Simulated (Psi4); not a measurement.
# C3H4O2 (methylglyoxal), step by step

Wanted: a geometry optimisation (singlet C3H4O2, PBE-D3(BJ)/def2-SVP), then the energy (doublet [C3H4O2]+, UPBE-D3(BJ)/def2-SVP), then a geometry optimisation (doublet [C3H4O2]+, UPBE-D3(BJ)/def2-SVP), then a single-point energy (singlet C3H4O2, PBE-D3(BJ)/def2-SVP) of C3H4O2. 

The calculation is run with Psi4 1.11.

### 1 The structure to begin with

The species is C3H4O2 (9 atoms), meant as a singlet with charge 0. As SMILES, `CC(=O)C=O`. Geometry: relaxed at PBE0-D4/def2-TZVP. This is one conformer, not always the lowest. The run starts from this shape.

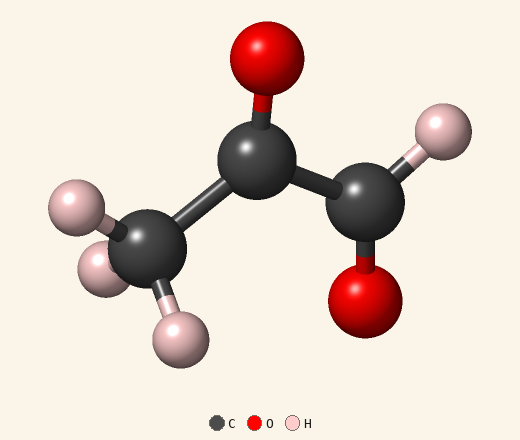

The structure, seen from a chosen angle (carbon dark grey, oxygen red, hydrogen pink).

### 2 A geometry optimisation at PBE-D3(BJ)/def2-SVP (density fitting) (run 1)

Input file c3h4o2.xyz:

```xyz
9
C3H4O2
C     -0.026940    -0.969690    -0.648570
C      0.468890    -0.038440     0.405630
O      1.407850    -0.244660     1.131550
C     -0.277070     1.286110     0.575670
O     -1.223590     1.597530    -0.088290
H     -1.078370    -1.207630    -0.467720
H      0.574650    -1.875840    -0.660340
H      0.007560    -0.474410    -1.622670
H      0.147010     1.927040     1.374730
```

Input file calc.py:

```python
import psi4

psi4.set_memory(1600000000)
psi4.set_num_threads(1)
psi4.core.set_output_file('psi4.out', False)

with open('c3h4o2.xyz') as f:
    atoms = ''.join(f.readlines()[2:])
mol = psi4.geometry('0 1\n' + atoms + '')

psi4.set_options({
    'basis': 'def2-SVP',
})

energy_value, wavefunction = psi4.optimize('pbe-d3bj', molecule=mol, return_wfn=True)
print(f'total energy {energy_value:.8f} hartree = {energy_value * 27.211386:.5f} eV')
print(mol.to_string(dtype='xyz', units='Angstrom'))
```

The run is started by

```bash
$ python calc.py
```

psi4.out:

```text
gradient() will perform analytic gradient computation.

   => Loading Basis Set <=

    Name: DEF2-SVP
    Role: ORBITAL
    Keyword: BASIS

   => PBE-D3(BJ): Empirical Dispersion <=

        s6 =       1.000000
        s8 =       0.787500
        a1 =       0.428900
        a2 =       4.440700

         ---------------------------------------------------------
                                   SCF
                              RKS Reference
                        1 Threads,   1525 MiB Core
         ---------------------------------------------------------

  ==> Geometry <==

    Molecular point group: c1
    Full point group: C1

    Geometry (in Angstrom), charge = 0, multiplicity = 1:

       Center              X                  Y                   Z               Mass
    ------------   -----------------  -----------------  -----------------  -----------------
         C           -0.090447763596    -1.293639360008    -0.916447601350    12.000000000000
         C            0.405382236404    -0.362389360008     0.137752398650    12.000000000000
         O            1.344342236404    -0.568609360008     0.863672398650    15.994914619570
[... 5 lines of this table left out ...]
         H            0.083502236404     1.603090639992     1.106852398650     1.007825032230

  Running in c1 symmetry.

  Rotational constants: A =      0.30691  B =      0.14909  C =      0.10221 [cm^-1]
  Rotational constants: A =   9200.92914  B =   4469.45987  C =   3064.27435 [MHz]
  Nuclear repulsion =  160.594026032658007

  Charge       = 0
  Multiplicity = 1
  Electrons    = 38
  Nalpha       = 19
  Nbeta        = 19

  ==> Algorithm <==

  SCF Algorithm Type is DF.
  DIIS enabled.
  MOM disabled.
  Fractional occupation disabled.
  Guess Type is SAD.
  Energy threshold   = 1.00e-08
  Density threshold  = 1.00e-08
  Integral threshold = 1.00e-12

  ==> Primary Basis <==

  Basis Set: DEF2-SVP
    Blend: DEF2-SVP
    Number of shells: 42
    Number of basis functions: 90
    Number of Cartesian functions: 95
    Spherical Harmonics?: true
    Max angular momentum: 2

  ==> DFT Potential <==

   => LibXC <=

    Version 7.1.2

   => Composite Functional: PBE-D3BJ2B <=

    PBE GGA Exchange-Correlation Functional

    Deriv               =              1
    GGA                 =           TRUE
    Meta                =          FALSE

    Exchange Hybrid     =          FALSE
    MP2 Hybrid          =          FALSE

   => Exchange Functionals <=

    1.0000     XC_GGA_X_PBE

   => Correlation Functionals <=

    1.0000     XC_GGA_C_PBE

   => LibXC Density Thresholds  <==

    XC_GGA_C_PBE:  1.00E-12
    XC_GGA_X_PBE:  1.00E-15

   => Molecular Quadrature <=

    Radial Scheme          =       TREUTLER
    Pruning Scheme         =           NONE
    Nuclear Scheme         =       TREUTLER

    Blocking Scheme        =         OCTREE
    BS radius alpha        =              1
    Pruning alpha          =              1
    Radial Points          =             75
    Spherical Points       =            302
    Total Points           =         192664
    Total Blocks           =           1515
    Max Points             =            256
    Max Functions          =             89
    Weights Tolerance      =       1.00E-15

   => Loading Basis Set <=

    Name: (DEF2-SVP AUX)
    Role: JKFIT
    Keyword: DF_BASIS_SCF

  ==> Integral Setup <==

  DFHelper Memory: AOs need 0.030 GiB; user supplied 0.708 GiB.
  SCF_SUBTYPE=INCORE selected. In-core MEM_DF algorithm will be used.
  Using in-core AOs.

  ==> MemDFJK: Density-Fitted J/K Matrices <==

    J tasked:                   Yes
    K tasked:                    No
    wK tasked:                   No
    Memory [MiB]:               725
    Algorithm:                 Core
    Schwarz Cutoff:           1E-12
    Mask sparsity (%):       0.7407
    Fitting Condition:        1E-10

   => Auxiliary Basis Set <=

  Basis Set: (DEF2-SVP AUX)
    Blend: DEF2-UNIVERSAL-JKFIT
    Number of shells: 149
    Number of basis functions: 451
    Number of Cartesian functions: 533
    Spherical Harmonics?: true
    Max angular momentum: 4

  Cached 100.0% of DFT collocation blocks in 0.409 [GiB].

  Minimum eigenvalue in the overlap matrix is 2.7349044779E-03.
  Reciprocal condition number of the overlap matrix is 4.9422956207E-04.
    Using symmetric orthogonalization.

  ==> Pre-Iterations <==

  SCF Guess: Superposition of Atomic Densities via on-the-fly atomic UHF (no occupation information).

   -------------------------
    Irrep   Nso     Nmo
   -------------------------
     A         90      90
   -------------------------
    Total      90      90
   -------------------------

  ==> Iterations <==

                           Total Energy        Delta E     RMS |[F,P]|

[... 2 lines left out ...]
   @DF-RKS iter   2:  -265.97180369173770    3.48130e-01   1.32214e-02 ADIIS/DIIS
[... 5 lines left out ...]
   @DF-RKS iter   8:  -266.65049276233799   -9.83568e-06   1.11401e-05 DIIS
[... 32 lines left out ...]
    Final Occupation by Irrep:
[... 13 lines left out ...]
    Empirical Dispersion Energy =          -0.0058836306669727
[... 92 lines left out ...]
    Weights Tolerance      =       1.00E-15
[... 194 lines left out ...]
                           Total Energy        Delta E     RMS |[F,P]|
[... 6 lines left out ...]
   @DF-RKS iter   5:  -266.65244727829139   -6.93830e-07   1.74275e-05 DIIS
[... 5 lines left out ...]
  Energy and wave function converged.
[... 19 lines left out ...]
    DFT Exchange-Correlation Energy =     -34.5000445212128000
[... 19 lines left out ...]
 Dipole Z            :          2.0328768           -2.3196893           -0.2868125
[... 169 lines left out ...]
    Weights Tolerance      =       1.00E-15
[... 36 lines left out ...]
   @DF-RKS iter   4:  -266.65224498386613   -3.92398e-06   7.05878e-06 DIIS
[... 5 lines left out ...]
  Energy and wave function converged.
[... 19 lines left out ...]
    DFT Exchange-Correlation Energy =     -34.4982187748086204
[... 19 lines left out ...]
 Dipole Z            :          2.0617276           -2.3394746           -0.2777470
[... 169 lines left out ...]
    Weights Tolerance      =       1.00E-15
[... 36 lines left out ...]
   @DF-RKS iter   4:  -266.65194644565707   -2.98677e-05   1.97509e-05 DIIS
[... 5 lines left out ...]
   @DF-RKS iter  10:  -266.65194791668910   -1.47793e-12   3.65282e-09 DIIS
[... 19 lines left out ...]
    Two-Electron Energy =                 286.8760842964156836
[... 19 lines left out ...]
 Dipole Y            :          2.4782968           -2.7222361           -0.2439393
[... 100 lines left out ...]
	  Convergence Criteria     1.00e-06 *    3.00e-04 *             o    1.20e-03 *             o
[... 100 lines left out ...]
   @DF-RKS iter   3:  -266.65240179287520   -5.62815e-05   4.15313e-05 DIIS
[... 5 lines left out ...]
   @DF-RKS iter   9:  -266.65240765634019   -2.89901e-12   8.17899e-09 DIIS
[... 19 lines left out ...]
    Two-Electron Energy =                 286.4898577934535524
[... 19 lines left out ...]
 Dipole Y            :          2.4912007           -2.7455121           -0.2543114
[... 100 lines left out ...]
	  Convergence Criteria     1.00e-06 *    3.00e-04 *             o    1.20e-03 *             o
[... 94 lines left out ...]
   @DF-RKS iter   3:  -266.65246563057872   -8.79406e-06   2.33420e-05 DIIS
[... 5 lines left out ...]
   @DF-RKS iter   9:  -266.65246751795553   -1.30740e-12   3.26813e-09 DIIS
[... 19 lines left out ...]
    Two-Electron Energy =                 286.4189536642396092
[... 19 lines left out ...]
 Dipole Y            :          2.4825930           -2.7429570           -0.2603640
[... 100 lines left out ...]
	  Convergence Criteria     1.00e-06 *    3.00e-04 *             o    1.20e-03 *             o
[... 94 lines left out ...]
   @DF-RKS iter   3:  -266.65243177769059   -1.87566e-06   2.28119e-05 DIIS
[... 5 lines left out ...]
   @DF-RKS iter   9:  -266.65243349775335   -1.87583e-12   4.28405e-09 DIIS
[... 19 lines left out ...]
    Two-Electron Energy =                 286.4651871569326431
[... 19 lines left out ...]
 Dipole Y            :          2.5090969           -2.7728614           -0.2637645
[... 100 lines left out ...]
	  Convergence Criteria     1.00e-06 *    3.00e-04 *             o    1.20e-03 *             o
[... 94 lines left out ...]
   @DF-RKS iter   3:  -266.65247297810333   -5.25189e-06   1.71859e-05 DIIS
[... 5 lines left out ...]
   @DF-RKS iter   9:  -266.65247399955587   -9.09495e-13   3.44769e-09 DIIS
[... 19 lines left out ...]
    Two-Electron Energy =                 286.4154543156717523
[... 19 lines left out ...]
 Dipole Y            :          2.4916988           -2.7536253           -0.2619265
[... 100 lines left out ...]
	  Convergence Criteria     1.00e-06 *    3.00e-04 *             o    1.20e-03 *             o
[... 94 lines left out ...]
   @DF-RKS iter   3:  -266.65247381565462   -2.37384e-07   2.81301e-06 DIIS
[... 5 lines left out ...]
  Energy and wave function converged.
[... 19 lines left out ...]
    Virtual:

      20A     -0.137152    21A     -0.019350    22A      0.046356
      23A      0.068346    24A      0.094509    25A      0.102347
      26A      0.171702    27A      0.175754    28A      0.227703
[... 20 lines of this table left out ...]
      89A      3.471985    90A      3.492081

    Final Occupation by Irrep:
              A
    DOCC [    19 ]
    NA   [    19 ]
    NB   [    19 ]

  @DF-RKS Final Energy:  -266.65247384250313

   => Energetics <=

    Nuclear Repulsion Energy =            158.7564688461888807
    One-Electron Energy =                -677.3246206481477429
    Two-Electron Energy =                 286.4200601118308782
    DFT Exchange-Correlation Energy =     -34.4985375054839665
    Empirical Dispersion Energy =          -0.0058446468911779
    VV10 Nonlocal Energy =                  0.0000000000000000
    Total Energy =                       -266.6524738425031273

Computation Completed

Properties will be evaluated at   0.000000,   0.000000,   0.000000 [a0]

Properties computed using the SCF density matrix

 Multipole Moments:

 ------------------------------------------------------------------------------------
     Multipole            Electronic (a.u.)      Nuclear  (a.u.)        Total (a.u.)
 ------------------------------------------------------------------------------------

 L = 1.  Multiply by 2.5417464519 to convert [e a0] to [Debye]
 Dipole X            :          0.4493971           -0.5699864           -0.1205892
 Dipole Y            :          2.4871622           -2.7464680           -0.2593059
 Dipole Z            :          2.0321533           -2.3209003           -0.2887470
 Magnitude           :                                                    0.4063940

 ------------------------------------------------------------------------------------

	total time  =          4 seconds =       0.07 minutes

         ------------------------------------------------------------
                                   SCF GRAD
         ------------------------------------------------------------

  ==> Geometry <==

    Molecular point group: c1
    Full point group: C1

    Geometry (in Angstrom), charge = 0, multiplicity = 1:

       Center              X                  Y                   Z               Mass
    ------------   -----------------  -----------------  -----------------  -----------------
         C           -0.089499552601    -1.299146210222    -0.922644177352    12.000000000000
         C            0.414304633429    -0.363880166085     0.143401093633    12.000000000000
         O            1.363123211064    -0.574250985009     0.881929136169    15.994914619570
[... 5 lines of this table left out ...]
         H            0.092394137894     1.621088643858     1.116210472190     1.007825032230

  Nuclear repulsion =  158.756468846188881

   => Molecular Quadrature <=

    Radial Scheme          =       TREUTLER
    Pruning Scheme         =           NONE
    Nuclear Scheme         =       TREUTLER

    Blocking Scheme        =         OCTREE
    BS radius alpha        =              1
    Pruning alpha          =              1
    Radial Points          =             75
    Spherical Points       =            302
    Total Points           =         192770
    Total Blocks           =           1510
    Max Points             =            256
    Max Functions          =             89
    Weights Tolerance      =       1.00E-15

  -Total Gradient:
     Atom            X                  Y                   Z
    ------   -----------------  -----------------  -----------------
       1       -0.000032908228    -0.000015746803    -0.000006188908
       2        0.000111580655    -0.000000124720    -0.000017315108
       3       -0.000067849272    -0.000009641717    -0.000007824668
[... 5 lines of this table left out ...]
       9        0.000017355767     0.000006369159    -0.000007093596

	total time  =          1 seconds =       0.02 minutes

    			-----------------------------------------

    			 OPTKING 3.0: for geometry optimizations

    			        with contributions from

    			-----------------------------------------

	                            ===> Fragment 1 <==

	 Z (Atomic Numbers)          Masses                          Geom
	       6.000000            12.000000         -0.16912964 -2.45503053 -1.74354481
	       6.000000            12.000000          0.78292229 -0.68763386  0.27098879
	       8.000000            15.994915          2.57592954 -1.08517709  1.66660453
[... 5 lines of this table left out ...]
	       1.000000             1.007825          0.17459962  3.06341356  2.10933209

	 - Coordinate -           - BOHR/RAD -       - ANG/DEG -
	 H(5,9)           =         3.910613           2.069407
	 R(1,2)           =         2.844018           1.504990
	 R(1,6)           =         2.097141           1.109759
[... 27 lines of this table left out ...]
	 D(4,2,1,8)       =         1.023276          58.629416

	        --- Internal Coordinate Step in ANG or DEG, aJ/ANG or AJ/DEG ---
	-------------------------------------------------------------------------------
	           Coordinate      Previous         Force          Change          New
	           ----------      --------        ------          ------        ------
	               H(5,9)       2.06941        0.00007        0.00001       2.06942
	               R(1,2)       1.50499       -0.00011       -0.00002       1.50497
	               R(1,6)       1.10976       -0.00005       -0.00000       1.10976
[... 27 lines of this table left out ...]
	           D(4,2,1,8)      58.62942       -0.00000       -0.05660      58.57281
	-------------------------------------------------------------------------------

	                                 ==> Convergence Check <==

	Measures of convergence in internal coordinates in au.

	Criteria marked as inactive (o), active & met (*), and active & unmet ( ).

	----------------------------------------------------------------------------------------------
	   Step    Total Energy     Delta E     Max Force     RMS Force      Max Disp      RMS Disp
	----------------------------------------------------------------------------------------------
	  Convergence Criteria     1.00e-06 *    3.00e-04 *             o    1.20e-03 *             o
	----------------------------------------------------------------------------------------------
	     9    -266.65247384    1.57e-07 *    5.50e-05 *    1.70e-05 o    6.98e-03      2.06e-03 o  ~
	----------------------------------------------------------------------------------------------

Next Geometry in Ang
	Fragment 1 (Ang)

	    C  -0.0898122295  -1.2993711520  -0.9222756314
	    C   0.4142981882  -0.3638652109   0.1433925238
	    O   1.3644331058  -0.5733394232   0.8805171544
[... 5 lines of this table left out ...]
	    H   0.0899250619   1.6193084354   1.1189375619

    Final optimized geometry and variables:
    Molecular point group: c1
    Full point group: C1

    Geometry (in Angstrom), charge = 0, multiplicity = 1:

    C           -0.089499552601    -1.299146210222    -0.922644177352
    C            0.414304633429    -0.363880166085     0.143401093633
    O            1.363123211064    -0.574250985009     0.881929136169
[... 5 lines of this table left out ...]
    H            0.092394137894     1.621088643858     1.116210472190

[set-up sections that repeat, and orbital energies of the middle runs, are left out above]
```

Standard output:

```text
Some dependencies such as QCElemental have not yet finished migration to pydantic v2. If issues are encountered please downgrade pydantic or upgrade QCElemental as appropriate
	Energy has increased in a minimization.
	Energy ratio indicates iffy step.
	Intrafrag trust radius decreased to   0.25.
	Energy has increased in a minimization.
	Energy ratio indicates iffy step.
	Intrafrag trust radius decreased to 0.0625.
	Energy has increased in a minimization.
	Energy ratio indicates iffy step.
	Intrafrag trust radius decreased to  0.141.
	Energy has increased in a minimization.
	Energy ratio indicates iffy step.
	Intrafrag trust radius decreased to  0.105.
Optimizer: Optimization complete!
total energy -266.65247384 hartree = -7255.98339 eV
9
0 1 C3H4O2
C                    -0.089499552601    -1.299146210222    -0.922644177352
C                     0.414304633429    -0.363880166085     0.143401093633
O                     1.363123211064    -0.574250985009     0.881929136169
C                    -0.346712504076     0.969108841859     0.302767480189
O                    -1.308359874737     1.279677715730    -0.368300857199
H                    -1.157976897859    -1.538406220136    -0.741877316475
H                     0.517294937236    -2.221521933845    -0.941898668454
H                    -0.059998129956    -0.794437418252    -1.910774621795
H                     0.092394137894     1.621088643858     1.116210472190
```

Wall time 50 s (1 thread of Intel Xeon 6975P-C (Granite Rapids), shared host); peak memory 0.72 GiB.

The path in brief:

```tsv
step	energy from the first frame kept (eV)	largest force (eV/Å)
0	0.0000	1.5613
1	-0.0532	0.1441
2	-0.0477	0.4052
3	-0.0396	0.4845
4	-0.0521	0.1856
5	-0.0537	0.0653
6	-0.0528	0.1321
7	-0.0539	0.0103
8	-0.0539	0.0058
```

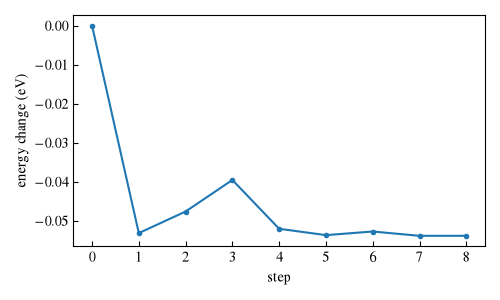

Energy along the run.

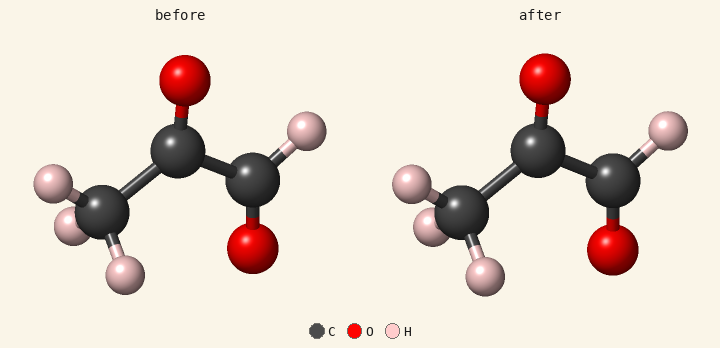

Before and after, at one scale.

After the run. Bond lengths: C1–C2 1.505 Å, C2–O3 1.221 Å, C2–C4 1.543 Å, C4–O5 1.213 Å, C1–H6 1.110 Å, C1–H7 1.104 Å, C1–H8 1.110 Å, C4–H9 1.131 Å. Some angles: C1–C2–O3 125.6°, C1–C2–C4 116.4°, O3–C2–C4 118.0°, C2–C4–O5 123.7°, C2–C1–H6 109.9°, C2–C1–H7 110.3°, C2–C1–H8 109.8°, C2–C4–H9 112.4°, O5–C4–H9 123.9°, H6–C1–H7 110.6°.

[end of part 1 of 2]
